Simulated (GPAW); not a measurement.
# 1T-GeClBr monolayer: simulated STM images

Aim: Tersoff-Hamann images of 1T-GeClBr monolayer at several biases.

Calculated with GPAW 26.7.0; GPAW, PAW setups; layer in a repeated cell with vacuum, relaxation of atoms and in-plane cell, in the first sound run; inputs show where later runs differ.

## 1. The starting structure

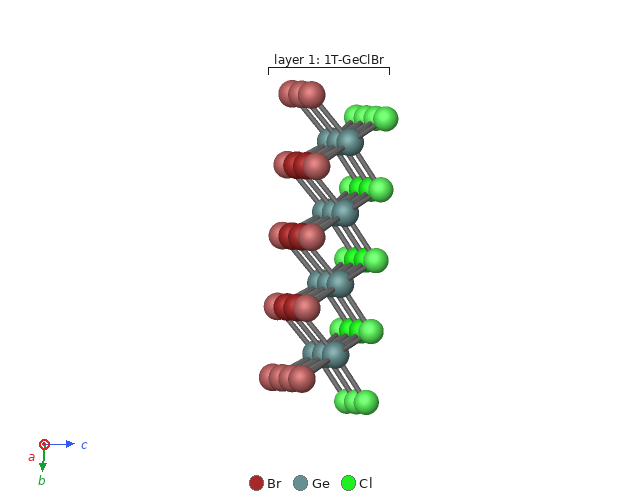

Start, viewed from the side, with the c axis across the page; bromine red, germanium teal, chlorine green. 2×3×1 cells are drawn. Some periodic images of atoms are drawn too.

The cell holds 3 atoms: 1 Br, 1 Ge and 1 Cl. Cell: a = 3.164 Å, b = 3.164 Å, c = 16.684 Å, α = 90.0°, β = 90.0°, γ = 120.0°. Vacuum lies along c.

Coordinates:

```
Br Ge Cl
1.0
     3.16364    0.00000    0.00000
    -1.58182    2.73979    0.00000
     0.00000    0.00000   16.68450
Br Ge Cl
1 1 1
Cartesian
  1.5818 0.9133 7.0000
  0.0000 0.0000 8.4945
  0.0000 1.8265 9.6845
```

## 2. Relaxation

The atoms are relaxed first, since the surface dipole, and with it the work function, follows the positions of the outer layers.

run.py reads:

```python
import json
import numpy as np
from ase import Atoms
from ase.filters import FrechetCellFilter
from ase.optimize import BFGS
from gpaw import GPAW, PW

slab = Atoms(
    ['Br', 'Ge', 'Cl'],
    positions=[
        [1.58182, 0.91326, 7.00000],
        [0.00000, 0.00000, 8.49445],
        [-0.00000, 1.82653, 9.68449]],
    cell=[[3.16364, 0.0, 0.0], [-1.58182, 2.73979, 0.0], [0.0, 0.0, 16.6845]],
    pbc=[True, True, True])

slab.calc = GPAW(mode=PW(600), xc='PBE', kpts={'size': (12, 12, 1), 'gamma': True},
                 occupations={'name': 'fermi-dirac', 'width': 0.05}, nbands='200%',
                 convergence={'density': 1e-05}, maxiter=200,
                 symmetry={'tolerance': 1e-3}, txt='slab.txt')
result = {}
# The in-plane cell is free; stress needs a cell that repeats along all three vectors
path = []
opt = BFGS(FrechetCellFilter(slab, mask=[1, 1, 0, 0, 0, 1]), maxstep=0.2)
opt.attach(lambda: path.append((slab.get_potential_energy(), slab.positions.tolist(), slab.get_forces().tolist())))
result['relaxed'] = bool(opt.run(fmax=0.02, steps=45))
result['path'] = path
result['cell'] = slab.cell.tolist()
print('in-plane lattice', slab.cell.cellpar().round(4)[[0, 1, 5]])
energy = slab.get_potential_energy()
fermi = slab.calc.get_fermi_level()
v = slab.calc.get_electrostatic_potential().mean((0, 1)) - fermi
n = slab.calc.get_pseudo_density().mean((0, 1))
L = slab.cell[2, 2]
z = np.arange(len(v)) * L / len(v)
low, high = slab.positions[:, 2].min(), slab.positions[:, 2].max()
below, above = np.interp([low - 4.8, high + 4.8], z, v)
slopes = [np.interp(x, z, np.gradient(v, z)) for x in (low - 4.8, high + 4.8)]
eps = np.array([[slab.calc.get_eigenvalues(k, s) for k in range(len(slab.calc.get_ibz_k_points()))]
                for s in range(slab.calc.get_number_of_spins())]) - fermi
top, bottom = eps[eps < 0].max(), eps[eps > 0].min()
dipole = slab.get_dipole_moment()[2]
print(f'energy {energy:.4f} eV, Fermi level {fermi:.4f} eV, dipole {dipole:.5f} e A')
print(f'potential 4.8 A off the faces, from the Fermi level: lower {below:.4f} eV, upper {above:.4f} eV')
print(f'slope of the potential there: lower {slopes[0]:.5f}, upper {slopes[1]:.5f} eV/A')
print(f'nearest levels on the mesh: {top:.4f} and {bottom:.4f} eV')
print('magnetic moment', round(slab.get_magnetic_moment(), 3))
result.update(energy=energy, fermi=fermi, dipole=dipole, below=below, above=above, slopes=slopes, edges=[top, bottom],
              z=z.tolist(), v=v.tolist(), n=n.tolist(), positions=slab.positions.tolist(),
              forces=slab.get_forces(apply_constraint=False).tolist(), moments=slab.get_magnetic_moments().tolist())
json.dump(result, open('result.json', 'w'))
```

Started as:

```bash
> OMP_NUM_THREADS=1 OPENBLAS_NUM_THREADS=1 python run.py
```

What it wrote:

```text
Step          Energy          fmax
BFGS:    0       -4.305524        8.067428
BFGS:    1       -6.903656        5.403432
BFGS:    2       -9.244214        2.215882
BFGS:    3       -9.746027        0.967398
BFGS:    4       -9.836307        0.450920
BFGS:    5       -9.853078        0.478483
BFGS:    6       -9.868974        0.518231
BFGS:    7       -9.899441        0.525394
BFGS:    8       -9.936577        0.490901
BFGS:    9       -9.965990        0.327014
BFGS:   10       -9.975265        0.227687
BFGS:   11       -9.976826        0.177447
BFGS:   12       -9.977905        0.098215
BFGS:   13       -9.978577        0.030019
BFGS:   14       -9.978877        0.009432
in-plane lattice [  3.9923   3.9923 120.    ]
energy -9.9789 eV, Fermi level -2.4910 eV, dipole -0.02921 e A
potential 4.8 A off the faces, from the Fermi level: lower 5.5523 eV, upper 5.6460 eV
slope of the potential there: lower -0.02347, upper -0.02325 eV/A
nearest levels on the mesh: -1.2349 and 1.3069 eV
magnetic moment 0.0
```

Wall time 9.9 min (1 thread of Intel Xeon Platinum 8375C at 2.90GHz (Ice Lake), shared host); peak memory 0.41 GiB.

This step gave:

- dipole along the normal: -0.02921 e·Å
- levels nearest the Fermi level on the mesh: -1.235, 1.307 eV from the Fermi level

The electrostatic potential energy of an electron (without an applied field's), less the Fermi level, planar mean by z:

```
z (Å)  electrostatic potential energy of an electron (without an applied field's), less the Fermi level, planar mean (eV)
    0                                                                                                                5.60
    1                                                                                                                5.58
    2                                                                                                                5.55
    3                                                                                                                5.53
    4                                                                                                                5.50
    5                                                                                                                5.36
    6                                                                                                                2.46
    7                                                                                                               -9.19
    8                                                                                                               -4.43
    9                                                                                                               -3.76
   10                                                                                                               -9.38
   11                                                                                                                4.90
   12                                                                                                                5.68
   13                                                                                                                5.68
   14                                                                                                                5.66
   15                                                                                                                5.64
   16                                                                                                                5.62
```

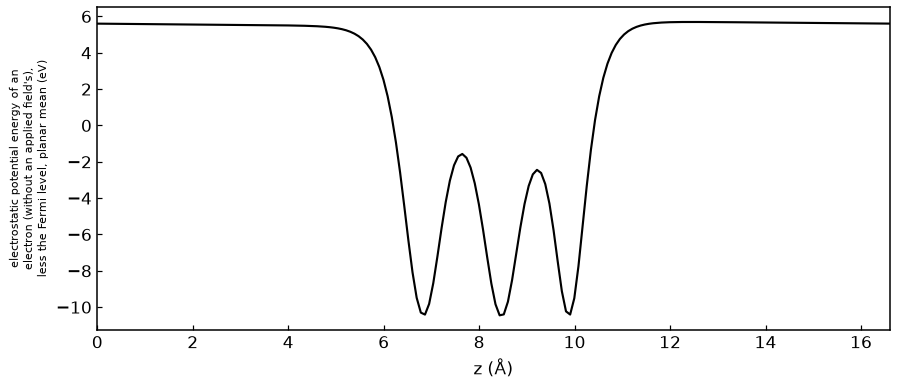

Electrostatic potential energy of an electron (without an applied field's), less the Fermi level, planar mean, plotted against z.

The pseudo valence density, planar mean by z:

```
z (Å)  pseudo valence density, planar mean (e/Å³)
    2                                      6.0e-7
    4                                      2.9e-4
    6                                       0.153
    8                                       0.232
   10                                       0.336
   12                                     0.00178
   14                                      2.7e-6
```

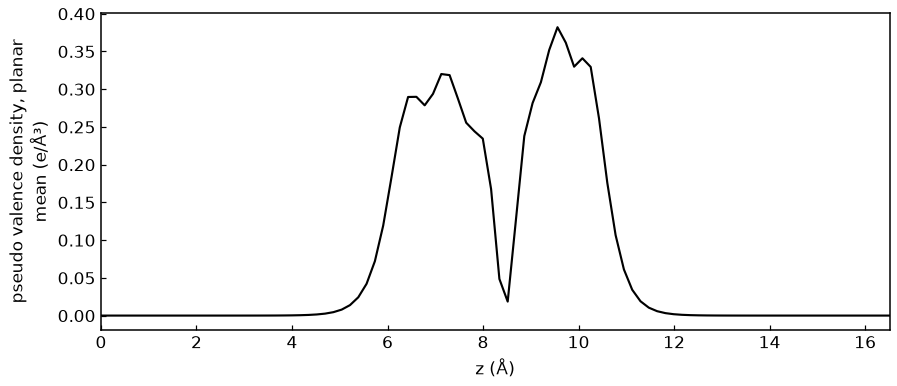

Pseudo valence density, planar mean against z.

The relaxation lowered the energy of the cell by 5.67 eV (energies extrapolated to zero smearing; the optimiser's log prints free energies). The largest force left on a free atom is 0.0037 eV/Å.

## 3. The slab's potential

With the geometry fixed, the planar mean of the potential gives the vacuum level on each side.

This step: GPAW, PAW setups; slab in vacuum (GPAW 26.7.0).

The cell differs from the one that the last finished run ended in (c 16.684 → 17.076 Å).

run.py reads:

```python
import json
import numpy as np
from ase import Atoms
from ase.dft.stm import STM
from gpaw import GPAW, PW

slab = Atoms(
    ['Br', 'Ge', 'Cl'],
    positions=[
        [1.99614, 1.15247, 7.00000],
        [0.00000, 0.00000, 8.64695],
        [0.00000, 2.30495, 10.07576]],
    cell=[[3.99229, -0.0, 0.0], [-1.99614, 3.45742, 0.0], [0.0, 0.0, 17.0758]],
    pbc=[True, True, False])

slab.calc = GPAW(mode=PW(400), xc='PBE', kpts={'size': (12, 12, 1), 'gamma': True},
                 occupations={'name': 'fermi-dirac', 'width': 0.05}, nbands='200%',
                 convergence={'density': 1e-05}, maxiter=200,
                 poissonsolver={'dipolelayer': 'xy'},
                 symmetry={'tolerance': 1e-3}, txt='slab.txt')
result = {}
energy = slab.get_potential_energy()
fermi = slab.calc.get_fermi_level()
v = slab.calc.get_electrostatic_potential().mean((0, 1)) - fermi
n = slab.calc.get_pseudo_density().mean((0, 1))
L = slab.cell[2, 2]
z = np.arange(len(v)) * L / len(v)
low, high = slab.positions[:, 2].min(), slab.positions[:, 2].max()
below, above = np.interp([low - 4.8, high + 4.8], z, v)
slopes = [np.interp(x, z, np.gradient(v, z)) for x in (low - 4.8, high + 4.8)]
eps = np.array([[slab.calc.get_eigenvalues(k, s) for k in range(len(slab.calc.get_ibz_k_points()))]
                for s in range(slab.calc.get_number_of_spins())]) - fermi
top, bottom = eps[eps < 0].max(), eps[eps > 0].min()
dipole = slab.get_dipole_moment()[2]
print(f'energy {energy:.4f} eV, Fermi level {fermi:.4f} eV, dipole {dipole:.5f} e A')
print(f'potential 4.8 A off the faces, from the Fermi level: lower {below:.4f} eV, upper {above:.4f} eV')
print(f'slope of the potential there: lower {slopes[0]:.5f}, upper {slopes[1]:.5f} eV/A')
print(f'nearest levels on the mesh: {top:.4f} and {bottom:.4f} eV')
print('magnetic moment', round(slab.get_magnetic_moment(), 3))
result.update(energy=energy, fermi=fermi, dipole=dipole, below=below, above=above, slopes=slopes, edges=[top, bottom],
              z=z.tolist(), v=v.tolist(), n=n.tolist(), positions=slab.positions.tolist(),
              forces=slab.get_forces(apply_constraint=False).tolist(), moments=slab.get_magnetic_moments().tolist())

# Images need the states of the whole zone, up to time reversal
slab.calc = slab.calc.fixed_density(symmetry={'point_group': False}, txt='states.txt', nbands='290%',
                                    convergence={'bands': 'CBM+1.8'})
stm = STM(slab)
result['stm'] = []
for bias in [-2.0, -1.0, 1.5]:
    height = high + 4.0
    current = stm.get_averaged_current(bias, height)
    x, y, h = stm.scan(bias, current)
    i, f = divmod(height / L * stm.ldos.shape[2], 1)
    I = abs((1 - f) * stm.ldos[:, :, int(i)] + f * stm.ldos[:, :, int(i) + 1])
    print(f'bias {bias} V: mean current at 4.0 A {current:.4e}, corrugation {np.ptp(h):.4f} A')
    result['stm'].append(dict(bias=bias, current=current, h=(h - high).tolist(), I=I.tolist()))
json.dump(result, open('result.json', 'w'))
```

What it wrote:

```text
energy -9.9439 eV, Fermi level -2.1977 eV, dipole -0.02119 e A
potential 4.8 A off the faces, from the Fermi level: lower 5.0933 eV, upper 5.3777 eV
slope of the potential there: lower -0.00015, upper 0.00011 eV/A
nearest levels on the mesh: -1.6010 and 0.9413 eV
magnetic moment 0.0
bias -2.0 V: mean current at 4.0 A 2.8841e-07, corrugation 0.1889 A
bias -1.0 V: mean current at 4.0 A 0.0000e+00, corrugation 0.0000 A
bias 1.5 V: mean current at 4.0 A 2.1115e-07, corrugation 0.1302 A
```

Wall time 77 s (1 thread); peak memory 0.45 GiB.

This step gave:

```
dipole along the normal                    : -0.02119 e·Å
levels nearest the Fermi level on the mesh : -1.601, 0.9413 eV from the Fermi level
upper work function                        : 5.378 eV
lower work function                        : 5.093 eV
corrugation -2                             : 0.1889 Å
corrugation 1.5                            : 0.1302 Å
upper ionisation energy                    : 6.979 eV
```

Electrostatic potential energy of an electron (without an applied field's), less the Fermi level, planar mean against z:

```
z (Å)  electrostatic potential energy of an electron (without an applied field's), less the Fermi level, planar mean (eV)
    0                                                                                                                5.24
    2                                                                                                                5.09
    4                                                                                                                5.09
    6                                                                                                                3.38
    8                                                                                                               -2.68
   10                                                                                                               -10.5
   12                                                                                                                5.32
   14                                                                                                                5.38
   16                                                                                                                5.38
```

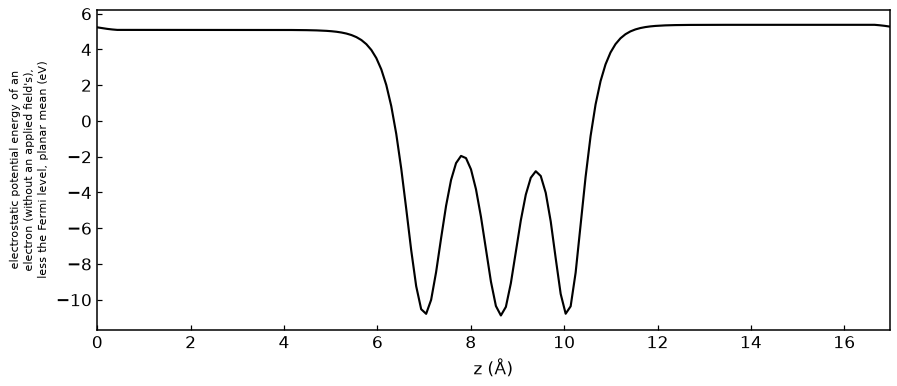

Electrostatic potential energy of an electron (without an applied field's), less the Fermi level, planar mean against z.

Pseudo valence density, planar mean against z:

```
z (Å)  pseudo valence density, planar mean (e/Å³)
    3                                      5.9e-6
    4                                      1.7e-4
    5                                     0.00414
    6                                      0.0938
    7                                       0.283
    8                                       0.245
    9                                       0.209
   10                                       0.342
   11                                      0.0975
   12                                     0.00336
   13                                      1.2e-4
   14                                      5.2e-6
```

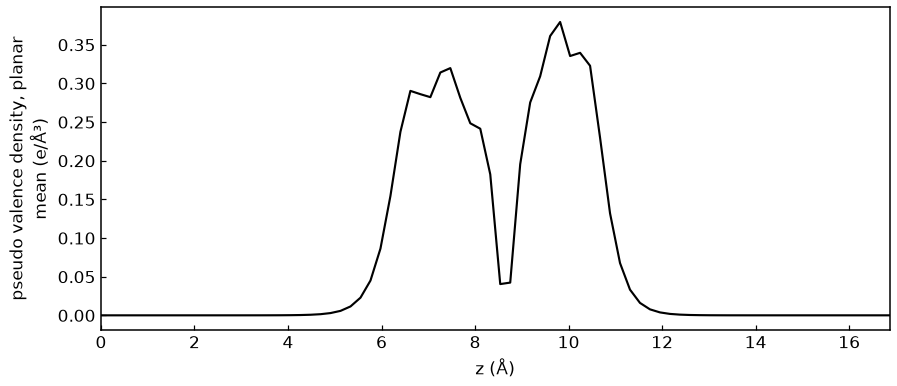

Pseudo valence density, planar mean against z.

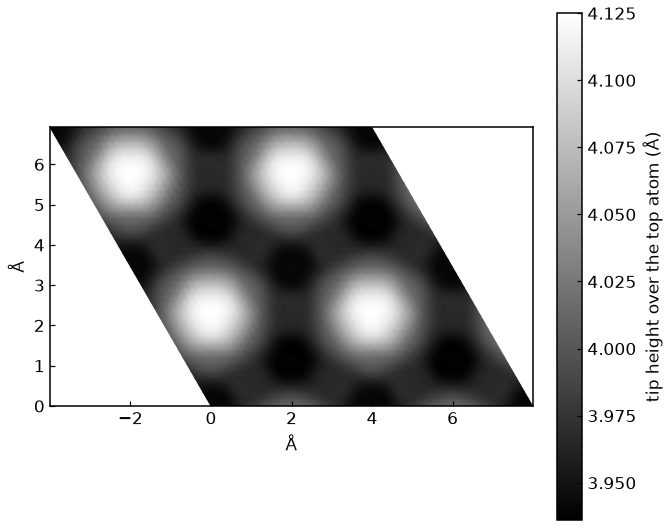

Tip height over the top atom over a1 and a2. Sample bias -2 V, constant current at the mean current 4.0 Å over the top atom. The cell is repeated, with its origin at the lower left corner.

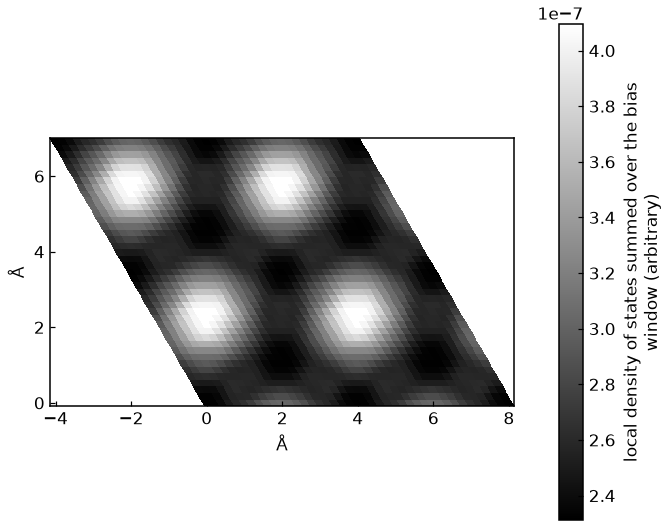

Local density of states summed over the bias window over a1 and a2. Sample bias -2 V, constant height 4.0 Å over the top atom. The cell is repeated, with its origin at the lower left corner.

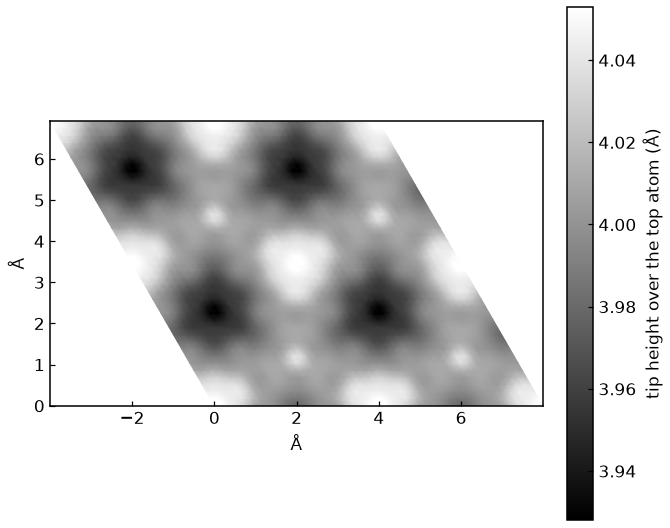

Tip height over the top atom over a1 and a2. Sample bias 1.5 V, constant current at the mean current 4.0 Å over the top atom. The cell is repeated, with its origin at the lower left corner.

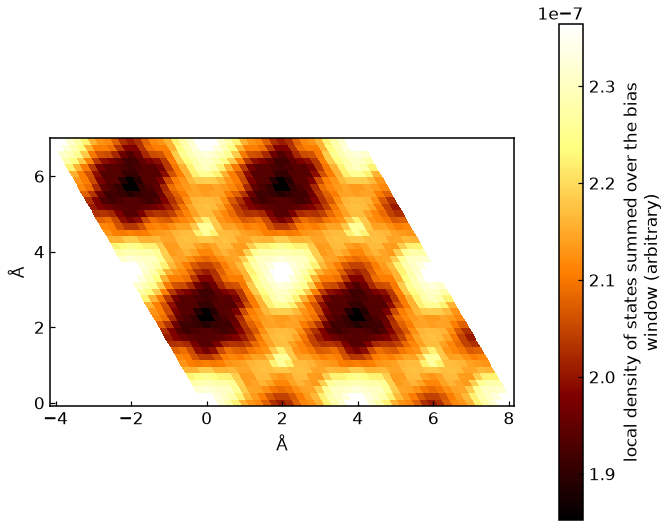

Local density of states summed over the bias window over a1 and a2. Sample bias 1.5 V, constant height 4.0 Å over the top atom. The cell is repeated, with its origin at the lower left corner.

The layer is gapped, so the Fermi level lies somewhere inside the gap, set by smearing and numerics, and these work functions are no property of the material; the band edges below the vacuum level are. The potential is flat to 1.5e-4 eV/Å where it is read, so the vacuum is wide enough. At -1 V the search found no usable constant-current contour near the set height, since the window lies inside the gap and carries no current, so the printed corrugation is no image; it is left out.

## 4. A changed run

One more run, with changed settings.

run.py: that of step 3 with these lines changed.

```diff
@@ -3,4 +3,4 @@
 from ase import Atoms
-from ase.dft.stm import STM
 from gpaw import GPAW, PW
+from gpaw.external import ConstantElectricField
 
@@ -13,3 +13,3 @@
     cell=[[3.99229, -0.0, 0.0], [-1.99614, 3.45742, 0.0], [0.0, 0.0, 17.0758]],
-    pbc=[True, True, False])
+    pbc=[True, True, True])
 
@@ -17,4 +17,4 @@
                  occupations={'name': 'fermi-dirac', 'width': 0.05}, nbands='200%',
-                 convergence={'density': 1e-05}, maxiter=200,
-                 poissonsolver={'dipolelayer': 'xy'},
+                 convergence={'density': 1e-05}, maxiter=75,
+                 external=ConstantElectricField(0.1, [0, 0, 1]),
                  symmetry={'tolerance': 1e-3}, txt='slab.txt')
@@ -42,16 +42,2 @@
               forces=slab.get_forces(apply_constraint=False).tolist(), moments=slab.get_magnetic_moments().tolist())
-
-# Images need the states of the whole zone, up to time reversal
-slab.calc = slab.calc.fixed_density(symmetry={'point_group': False}, txt='states.txt', nbands='290%',
-                                    convergence={'bands': 'CBM+1.8'})
-stm = STM(slab)
-result['stm'] = []
-for bias in [-2.0, -1.0, 1.5]:
-    height = high + 4.0
-    current = stm.get_averaged_current(bias, height)
-    x, y, h = stm.scan(bias, current)
-    i, f = divmod(height / L * stm.ldos.shape[2], 1)
-    I = abs((1 - f) * stm.ldos[:, :, int(i)] + f * stm.ldos[:, :, int(i) + 1])
-    print(f'bias {bias} V: mean current at 4.0 A {current:.4e}, corrugation {np.ptp(h):.4f} A')
-    result['stm'].append(dict(bias=bias, current=current, h=(h - high).tolist(), I=I.tolist()))
 json.dump(result, open('result.json', 'w'))
```

What it wrote:

```text
energy -9.9436 eV, Fermi level -2.3123 eV, dipole 0.01737 e A
potential 4.8 A off the faces, from the Fermi level: lower 5.3827 eV, upper 5.3242 eV
slope of the potential there: lower 0.01317, upper 0.01344 eV/A
nearest levels on the mesh: -1.4950 and 1.0468 eV
magnetic moment 0.0
```

Wall time 49 s (1 thread); peak memory 0.36 GiB.

The run finished. A setting was moved off its sound value on purpose, so it serves as a test and not as the result.

The fault put into the input: a field without a dipole layer in a repeating cell (field = 0.1, dipole = false and pbc_z = true).

The two runs compared:

```
                     quantity  this run  sound run  difference
dipole along the normal (e·Å)  0.017373  -0.021195      0.0386
```

The two runs differ clearly in the dipole along the normal: 0.0174 e·Å against -0.0212 e·Å.

## 5. Results

```
work function, upper and lower face (Fermi level placed in the gap by the smearing) : 5.378 and 5.093 eV
ionisation energy from the upper face (highest filled level on the mesh)            : 6.98 eV
electron affinity from the upper face (lowest empty Kohn-Sham level on the mesh)    : 4.44 eV
dipole along the normal                                                             : -0.0212 e Å
corrugation at -2 V                                                                 : 0.189 Å
corrugation at 1.5 V                                                                : 0.130 Å
```

What this shows: The corrugation at constant current is largest at -2 V, where the tip height varies by 0.19 Å over the cell. Negative sample bias images filled states, positive bias empty ones. The two faces differ by 0.28 eV, the step that the slab's dipole makes (e p/(ε0 A) gives 0.28 eV), so the dipole layer is needed. The levels nearest the Fermi level on the mesh lie 2.54 eV apart, so the slab is gapped there: the smearing puts the Fermi level inside the gap, and from either face the ionisation energy is the work function plus 1.6 eV. Both are Kohn-Sham levels on the mesh, and semilocal gaps are too small, so the affinity tends to come out too large and the ionisation energy too small. The images are of Tersoff-Hamann type: an s-wave tip, no tip-sample forces, heights closer than in a microscope. The starting lattice was a guess from atomic radii; the relaxation moved it by 26 %. The relaxation of atoms and cell ran in a fully periodic cell without the dipole layer, so the atoms of this polar layer felt a small spurious field. Biases count from a Fermi level whose place in the gap is arbitrary, so only their reach past the band edges has a meaning. The layer's cell and atoms come from the relaxation; spin-orbit coupling and temperature are left out.

[Logs are printed without paths, hosts, clocks, repeated set-up lines and the standing remarks that a program may print on its own settings, such as how far it seeks lower states.]

[Hosts, paths, dates, database ids (printed as entryN), source tags and the programs' standing remarks are cut or masked in the printed files.]
